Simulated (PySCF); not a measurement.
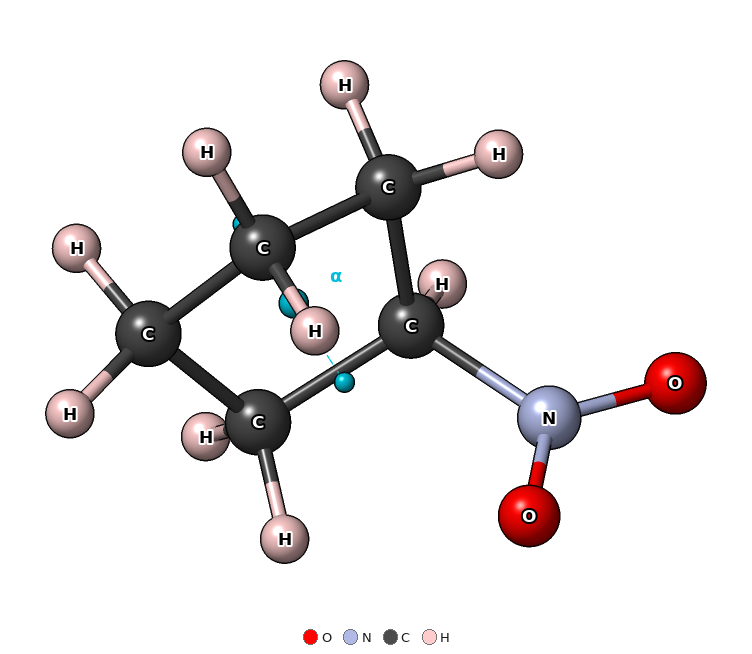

The small points mark where nucleus-independent chemical shifts (NICS) were computed: at the centre of each lettered ring and 1 Å above and below it. Computed geometry: GFN2-xTB optimisation. No frequency run is at hand to confirm it as a minimum. Level of theory: GIAO PBE0/pcSseg-1 NMR shielding, non-relativistic, gas phase (PySCF 2.14.0).

Give NICS(0), NICS(1) and the out-of-plane component NICS(1)zz for each ring (means of the two sides).

```
ring  members  NICS(0)  NICS(1)  NICS(1)zz
   α       C5     −5.3     −4.1       −5.2
```

Values in ppm.

What do the values say about the ring currents?

Answer. Ring α: weak, as in a non-aromatic ring. NICS is one index among several.

Run time: the PBE0/pcSseg-1 NMR shielding run behind this (17 atoms in its input) needed 29 s of wall time on one thread (processor not recorded).
